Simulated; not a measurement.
# C3H8S (1-propanethiol): a chain of runs

We compute a series of 18 runs (HF/STO-3G, UHF/STO-3G, HF/3-21G, UHF/3-21G, HF/6-31G*, UHF/6-31G*, B3LYP/6-31G*, PBE/def2-SVP, and more) of C3H8S (1-propanethiol). 

The calculation is run with an electronic-structure code.

**1. The system as given**

C3H8S has 12 atoms, charge 0, and is taken as a singlet. SMILES: `CCCS`. The coordinates come from a PBE0-D4/def2-TZVP relaxation. The run starts from this shape.

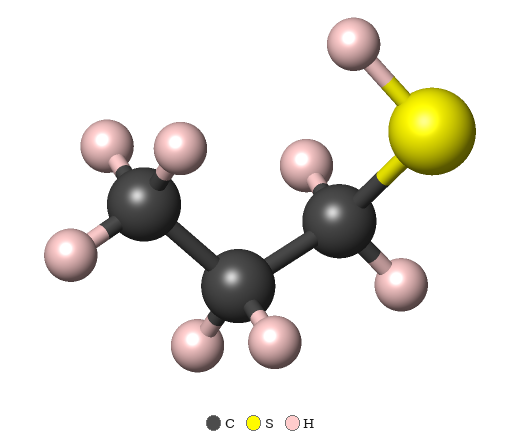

Viewed from a chosen angle; carbon dark grey, sulfur yellow, hydrogen pink.

**2. A geometry optimisation at HF/STO-3G (run 1)**

Contents of job.yaml:

```yaml
crystal:
  periodic: [false, false, false]
  atoms:
    - {symbol: C, position_ang: [-1.283300, -0.379200, -0.272800]}
    - {symbol: C, position_ang: [0.045200, -0.724800, 0.373600]}
    - {symbol: C, position_ang: [1.180600, 0.206600, -0.015700]}
    - {symbol: S, position_ang: [1.010700, 1.918500, 0.559900]}
    - {symbol: H, position_ang: [-1.199600, -0.359800, -1.363700]}
    - {symbol: H, position_ang: [-1.640700, 0.599300, 0.056300]}
    - {symbol: H, position_ang: [-2.049500, -1.112000, -0.012100]}
    - {symbol: H, position_ang: [0.337600, -1.742000, 0.086700]}
    - {symbol: H, position_ang: [-0.058900, -0.723300, 1.462800]}
    - {symbol: H, position_ang: [2.117600, -0.129200, 0.434600]}
    - {symbol: H, position_ang: [1.332400, 0.212800, -1.097800]}
    - {symbol: H, position_ang: [0.025600, 2.287900, -0.272500]}
basis:
  gaussian:
    orbitals: STO-3G
total_charge: 0
hamiltonian:
  xc: hf
relax:
  f_tol: 0.002
output: {orbitals: {seedname: orbitals}}
```

Launch:

```sh
$ dft run job.yaml --threads 1 --pin off --max-ram 3480MiB --events-out events.jsonl --progress --plain --runs-dir runs
```

The log of the run, shortened:

```text
Warning: RAYON_NUM_THREADS=1 ignored (pool sized by the plan → 1); use --threads N
[...]
Functional definition: HF
  name "HF"
[...]
461 factors; integrals over basis functions are off by at most 1.4e-5 eV
[...]
mean field -13879.25302871 eV, -510.0531411096 hartree, gradient 2.5e-5 eV, S^2 0.000000; 0 other end points of the search recorded, 0 dependent functions left out
[...]
reference -13879.25302871 eV, -510.0531411096 hartree; 21, 21 occupied and 11, 11 virtual orbitals, 461 factors
relax step   1: F+E_penalty+E_count = -13879.25302871 eV  Δ(F+E_penalty+E_count) = +0.000e0 eV  max|allowed force component| = 1.474e0 eV/Å  Δτ_max = 0.0000 Å  (26 SCF iters, accepted)
[...]
relax step   5: F+E_penalty+E_count = -13879.30962306 eV  Δ(F+E_penalty+E_count) = -1.707e-5 eV  max|allowed force component| = 5.612e-3 eV/Å  Δτ_max = 0.0030 Å  (24 SCF iters, accepted)
[...]
relax step   6: F+E_penalty+E_count = -13879.30962539 eV  Δ(F+E_penalty+E_count) = -2.331e-6 eV  max|allowed force component| = 1.501e-3 eV/Å  Δτ_max = 0.0010 Å  (24 SCF iters, accepted)
461 factors; integrals over basis functions are off by at most 1.4e-5 eV
mean field -13879.30962539 eV, -510.0552209991 hartree, gradient 2.1e-5 eV, S^2 0.000000; 1 other end points of the search recorded, 0 dependent functions left out
[...]
reference -13879.30962539 eV, -510.0552209991 hartree; 21, 21 occupied and 11, 11 virtual orbitals, 461 factors
Total energy: -13879.30962539 eV, -510.0552209991 hartree
Atom 0 at    -1.305481    -0.387029    -0.276323 Å, force    -0.000098    -0.000306     0.000144 eV/Å
Atom 1 at     0.047552    -0.725933     0.379734 Å, force     0.000311    -0.000323    -0.000979 eV/Å
Atom 2 at     1.195646     0.240255    -0.008538 Å, force    -0.000085     0.000103     0.001501 eV/Å
Atom 3 at     1.018848     1.936988     0.578920 Å, force     0.000579    -0.000126    -0.000222 eV/Å
Atom 4 at    -1.215021    -0.364645    -1.358482 Å, force     0.000118    -0.000213     0.000120 eV/Å
Atom 5 at    -1.670099     0.579667     0.056289 Å, force     0.000014     0.000305     0.000038 eV/Å
Atom 6 at    -2.047652    -1.134588    -0.013412 Å, force    -0.000057     0.000107    -0.000015 eV/Å
Atom 7 at     0.338489    -1.733040     0.084167 Å, force     0.000011    -0.000115    -0.000180 eV/Å
Atom 8 at    -0.068931    -0.730051     1.462061 Å, force    -0.000048     0.000346    -0.000026 eV/Å
Atom 9 at     2.118389    -0.142762     0.421529 Å, force    -0.000003    -0.000062    -0.000124 eV/Å
Atom 10 at     1.323319     0.226055    -1.089697 Å, force    -0.000383     0.000255    -0.000022 eV/Å
Atom 11 at     0.082640     2.289884    -0.296947 Å, force    -0.000360     0.000027    -0.000236 eV/Å
Dipole moment:    -0.081926    -0.130697    -0.141740 e Å
```

Run time: 3.9 s. Hardware: 1 thread of Arm Neoverse V2, shared host.

Step by step:

```csv
step,energy from the first frame kept (eV),largest force (eV/Å)
1,0.0000,1.8542
2,-0.0517,0.4247
3,-0.0559,0.0967
4,-0.0566,0.0143
5,-0.0566,0.0063
6,-0.0566,0.0015
```

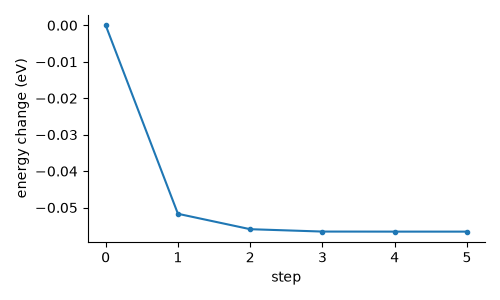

Energy along the run.

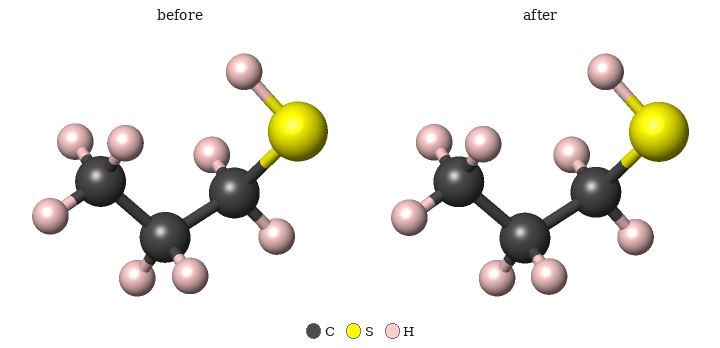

Before and after, at one scale.

After the run. Bond lengths: C1–C2 1.541 Å, C2–C3 1.550 Å, C3–S4 1.804 Å, C1–H5 1.086 Å, C1–H6 1.085 Å, C1–H7 1.086 Å, C2–H8 1.089 Å, C2–H9 1.089 Å, C3–H10 1.088 Å, C3–H11 1.089 Å, S4–H12 1.330 Å. Some angles: C1–C2–C3 114.0°, C2–C3–S4 115.6°, C1–C2–H8 108.8°, C1–C2–H9 109.3°, C3–C2–H8 108.1°, C3–C2–H9 109.3°, C2–C1–H5 110.8°, C2–C1–H6 111.1°, C2–C1–H7 110.2°, C2–C3–H10 108.0°.

**3. Vibrational wavenumbers at HF/STO-3G (run 2)**

Contents of input.yaml:

```yaml
crystal:
  periodic: [false, false, false]
  atoms:
    - symbol: C
      position_ang: [-1.305481, -0.387029, -0.276323]
    - symbol: C
      position_ang: [0.047552, -0.725933, 0.379734]
    - symbol: C
      position_ang: [1.195646, 0.240255, -0.008538]
    - symbol: S
      position_ang: [1.018848, 1.936988, 0.578920]
    - symbol: H
      position_ang: [-1.215021, -0.364645, -1.358482]
    - symbol: H
      position_ang: [-1.670099, 0.579667, 0.056289]
    - symbol: H
      position_ang: [-2.047652, -1.134588, -0.013412]
    - symbol: H
      position_ang: [0.338489, -1.733040, 0.084167]
    - symbol: H
      position_ang: [-0.068931, -0.730051, 1.462061]
    - symbol: H
      position_ang: [2.118389, -0.142762, 0.421529]
    - symbol: H
      position_ang: [1.323319, 0.226055, -1.089697]
    - symbol: H
      position_ang: [0.082640, 2.289884, -0.296947]
basis:
  gaussian: {orbitals: STO-3G}
hamiltonian: {xc: hf}
phonons: {temperatures: {t_min: 298.15, t_max: 298.15, t_step: 1}}
```

Launch:

```sh
$ dft run input.yaml --threads 1 --pin off --max-ram 3480MiB --events-out events.jsonl --progress --plain --runs-dir runs
```

The log of the run, shortened:

```text
Warning: RAYON_NUM_THREADS=1 ignored (pool sized by the plan → 1); use --threads N
[... 2 set-up lines as earlier in the session ...]
[...]
459 factors; integrals over basis functions are off by at most 1.5e-5 eV
[...]
mean field -13879.30961200 eV, -510.0552205070 hartree, gradient 2.5e-5 eV, S^2 0.000000; 0 other end points of the search recorded, 0 dependent functions left out
[...]
reference -13879.30961200 eV, -510.0552205070 hartree; 21, 21 occupied and 11, 11 virtual orbitals, 459 factors
[...]
459 factors; integrals over basis functions are off by at most 1.5e-5 eV
[...]
mean field -13879.30938255 eV, -510.0552120749 hartree, gradient 1.0e-6 eV, S^2 0.000000; 0 other end points of the search recorded, 0 dependent functions left out
[...]
reference -13879.30938255 eV, -510.0552120749 hartree; 21, 21 occupied and 11, 11 virtual orbitals, 459 factors
[...]
459 factors; integrals over basis functions are off by at most 1.5e-5 eV
[...]
Atom 5 at    -1.670099     0.579667     0.056289 Å, force     0.000017     0.000295     0.000028 eV/Å
Atom 6 at    -2.047652    -1.134588    -0.013412 Å, force    -0.000058     0.000096    -0.000012 eV/Å
Atom 7 at     0.338489    -1.733040     0.084167 Å, force    -0.000004    -0.000118    -0.000170 eV/Å
Atom 8 at    -0.068931    -0.730051     1.462061 Å, force    -0.000053     0.000352    -0.000025 eV/Å
Atom 9 at     2.118389    -0.142762     0.421529 Å, force     0.000019    -0.000065    -0.000108 eV/Å
Atom 10 at     1.323319     0.226055    -1.089697 Å, force    -0.000388     0.000261    -0.000025 eV/Å
Atom 11 at     0.082640     2.289884    -0.296947 Å, force    -0.000354     0.000027    -0.000229 eV/Å
Dipole moment:    -0.081926    -0.130698    -0.141740 e Å
Vibrations: 108.42 212.19 277.52 322.12 472.48 848.53 890.54 990.75 1068.25 1171.53 1255.91 1298.64 1346.14 1493.36 1533.09 1629.97 1672.72 1745.43 1813.73 1823.68 1839.87 1846.99 3279.66 3569.82 3595.46 3602.68 3712.60 3718.44 3750.83 3755.15 cm⁻¹, zero-point energy 3.387650 eV
```

Wall time 32 s (1 thread of Arm Neoverse V2, shared host).

**4. The doublet cation: a single-point energy at UHF/STO-3G (run 3)**

Edit input.yaml of step 3 so:

```diff
@@ -29,3 +29,4 @@
   gaussian: {orbitals: STO-3G}
+total_charge: 1
+magnetization: {spin_polarized: true, initial_magnetization: 1}
 hamiltonian: {xc: hf}
-phonons: {temperatures: {t_min: 298.15, t_max: 298.15, t_step: 1}}
```

Launch:

```sh
$ dft run input.yaml --threads 1 --pin off --max-ram 3480MiB --events-out events.jsonl --progress --plain --runs-dir runs
```

The log of the run:

```text
Warning: RAYON_NUM_THREADS=1 ignored (pool sized by the plan → 1); use --threads N
[... 2 set-up lines as earlier in the session ...]
  exchange = exact_x
  correlation = 0
421 factors; integrals over basis functions are off by at most 4.0e-5 eV
mean field evaluation 1: about -13872.3392 eV, gradient 1.0e1 eV
mean field evaluation 2: about -13872.5496 eV, gradient 9.9e0 eV
mean field evaluation 4: about -13873.4403 eV, gradient 9.4e-1 eV
mean field evaluation 8: about -13873.4579 eV, gradient 1.1e-2 eV
mean field -13873.45785342 eV, -509.8401723455 hartree, gradient 3.4e-5 eV, S^2 0.758211; 0 other end points of the search recorded, 0 dependent functions left out
reference -13873.45785342 eV, -509.8401723455 hartree; 21, 20 occupied and 11, 12 virtual orbitals, 421 factors
Total energy: -13873.45785342 eV, -509.8401723455 hartree
```

Run time: 0.22 s. Hardware: 1 thread of Arm Neoverse V2, shared host.

Runs 4 to 17 aren't shown in full; the table further down has their settings and results.

**5. Vibrational wavenumbers at MP2/6-31G(d) (Cartesian functions) (run 18)**

Contents of job.yaml:

```yaml
crystal:
  periodic: [false, false, false]
  atoms:
    - symbol: C
      position_ang: [-1.288997, -0.379993, -0.276014]
    - symbol: C
      position_ang: [0.045434, -0.723733, 0.376722]
    - symbol: C
      position_ang: [1.186777, 0.210064, -0.016806]
    - symbol: S
      position_ang: [1.017292, 1.929467, 0.565026]
    - symbol: H
      position_ang: [-1.198892, -0.364093, -1.367335]
    - symbol: H
      position_ang: [-1.650660, 0.597678, 0.052321]
    - symbol: H
      position_ang: [-2.051247, -1.118657, -0.014020]
    - symbol: H
      position_ang: [0.337666, -1.741900, 0.089751]
    - symbol: H
      position_ang: [-0.060360, -0.717244, 1.466646]
    - symbol: H
      position_ang: [2.123417, -0.137181, 0.429073]
    - symbol: H
      position_ang: [1.329300, 0.209859, -1.101879]
    - symbol: H
      position_ang: [0.027971, 2.290533, -0.264184]
basis:
  gaussian: {orbitals: "6-31G*"}
correlation: {method: mp2}
phonons: {temperatures: {t_min: 298.15, t_max: 298.15, t_step: 1}}
```

Launch:

```sh
$ dft run job.yaml --threads 1 --pin off --max-ram 3480MiB --events-out events.jsonl --progress --plain --runs-dir runs
```

The log of the run, shortened:

```text
Warning: RAYON_NUM_THREADS=1 ignored (pool sized by the plan → 1); use --threads N
[... 2 set-up lines as earlier in the session ...]
[...]
946 factors; integrals over basis functions are off by at most 5.3e-4 eV
[...]
mean field -14034.79798825 eV, -515.7693129405 hartree, gradient 6.6e-6 eV, S^2 0.000000; 0 other end points of the search recorded, 0 dependent functions left out
8 core orbitals not correlated: weight in the atoms' cores, before any rotation towards them, 1.000 or more for the frozen orbitals, at most 0.000 for the correlated occupied ones
reference -14034.79798825 eV, -515.7693129405 hartree; 13, 13 occupied and 59, 59 virtual orbitals, 946 factors
second order -14.05569516 eV of doubles, -0.00000000 eV of singles
[...]
946 factors; integrals over basis functions are off by at most 5.3e-4 eV
[...]
Atom 5 at    -1.650660     0.597678     0.052321 Å, force     0.000123    -0.000067    -0.000016 eV/Å
Atom 6 at    -2.051247    -1.118657    -0.014020 Å, force    -0.000046     0.000138    -0.000041 eV/Å
Atom 7 at     0.337666    -1.741900     0.089751 Å, force    -0.000020    -0.000270    -0.000216 eV/Å
Atom 8 at    -0.060360    -0.717244     1.466646 Å, force     0.000125     0.000669     0.000429 eV/Å
Atom 9 at     2.123417    -0.137181     0.429073 Å, force    -0.000069    -0.000024    -0.000369 eV/Å
Atom 10 at     1.329300     0.209859    -1.101879 Å, force    -0.000158    -0.000030    -0.000268 eV/Å
Atom 11 at     0.027971     2.290533    -0.264184 Å, force    -0.000231    -0.000042    -0.000072 eV/Å
Dipole moment:    -0.136387    -0.285018    -0.212852 e Å
Vibrations: 128.78 224.34 264.54 315.84 428.29 696.31 756.58 853.66 925.38 971.05 1097.38 1139.86 1157.33 1296.35 1334.25 1388.39 1424.43 1472.26 1530.69 1544.86 1563.64 1573.52 2790.09 3098.12 3104.79 3123.81 3156.51 3184.48 3191.63 3202.72 cm⁻¹, zero-point energy 2.909902 eV
Checks for a lower state left out: cluster_reference
```

Wall time 2.6 min (1 thread of Arm Neoverse V2, shared host); peak memory 0.19 GiB.

**6. The series**

```csv
run,level,walk f tol,task,temperatures,partner,energy (Eh),dipole moment (D),wall time
1,HF/STO-3G,0.002,optimise,–,base,-510.055221,1.01,3.9 s
2,HF/STO-3G,–,frequencies,"(298.15, 298.15, 1)",base,-510.055221,1.01,32 s
3,UHF/STO-3G,–,energy,–,cation,-509.840172,–,0.22 s
4,UHF/STO-3G,–,optimise,–,cation,-509.844244,–,4.8 s
5,HF/3-21G,0.002,optimise,–,base,-513.166618,2.30,6 s
6,HF/3-21G,–,frequencies,"(298.15, 298.15, 1)",base,-513.166618,2.30,33 s
7,UHF/3-21G,–,energy,–,cation,-512.858319,–,0.4 s
8,UHF/3-21G,–,optimise,–,cation,-512.861189,–,9 s
9,HF/6-31G* (Cartesian functions),0.002,optimise,–,base,-515.770041,1.91,12 s
10,HF/6-31G* (Cartesian functions),–,frequencies,"(298.15, 298.15, 1)",base,-515.770041,1.91,79 s
11,UHF/6-31G* (Cartesian functions),–,energy,–,cation,-515.470001,–,0.97 s
12,UHF/6-31G* (Cartesian functions),–,optimise,–,cation,-515.471691,–,9.9 s
13,B3LYP/6-31G* (Cartesian functions),0.002,optimise,–,base,-517.326883,1.85,22 s
14,B3LYP/6-31G* (Cartesian functions),–,frequencies,"(298.15, 298.15, 1)",base,-517.326883,1.85,2.5 min
15,PBE/def2-SVP,0.002,optimise,–,base,-516.766134,1.51,22 s
16,PBE/def2-SVP,–,frequencies,"(298.15, 298.15, 1)",base,-516.766134,1.51,1.9 min
17,MP2/6-31G* (Cartesian functions),0.002,optimise,–,base,-516.285850,1.83,14 s
18,MP2/6-31G* (Cartesian functions),–,frequencies,"(298.15, 298.15, 1)",base,-516.285850,1.83,2.6 min
```

**7. Outcome**

| quantity | value |
| --- | --- |
| run 18, MP2/6-31G*: total energy | -516.28585 Eh |
| run 18, MP2/6-31G*: dipole moment (correlated density) | 1.83 D |
| run 18, MP2/6-31G*: correlation energy (8 core orbitals frozen) | -516.5 mEh |
| run 18, MP2/6-31G*: largest force on an atom | 0.001 eV/Å |
| run 18, MP2/6-31G*: lowest harmonic wavenumber | 129 cm⁻¹ |
| run 18, MP2/6-31G*: highest harmonic wavenumber | 3203 cm⁻¹ |
| run 18, MP2/6-31G*: zero-point energy | 280.8 kJ/mol |
| vertical ionisation energy (to the doublet cation), HF/STO-3G | 5.852 eV |
| vertical ionisation energy (to the doublet cation), HF/3-21G | 8.389 eV |
| vertical ionisation energy (to the doublet cation), HF/6-31G* | 8.165 eV |
| adiabatic ionisation energy (to the doublet cation, no zero-point term), HF/STO-3G | 5.741 eV |
| adiabatic ionisation energy (to the doublet cation, no zero-point term), HF/3-21G | 8.311 eV |
| adiabatic ionisation energy (to the doublet cation, no zero-point term), HF/6-31G* | 8.119 eV |

In words: At HF/STO-3G: the vertical ionisation energy comes to 5.85 eV (135 kcal/mol). At HF/3-21G: removing an electron at fixed nuclei costs 8.39 eV (809 kJ/mol). At HF/6-31G*: the vertical ionisation energy comes to 8.16 eV (788 kJ/mol). At HF/STO-3G: the adiabatic ionisation energy (to the doublet cation, no zero-point term) is 5.74 eV (132 kcal/mol). At HF/3-21G: the adiabatic ionisation energy (to the doublet cation, no zero-point term) is 8.31 eV (192 kcal/mol). At HF/6-31G*: the adiabatic ionisation energy (to the doublet cation, no zero-point term) is 8.12 eV (187 kcal/mol). Totals of different functionals can't be ranked against each other. All runs together took 11 min, the longest 2.6 min.
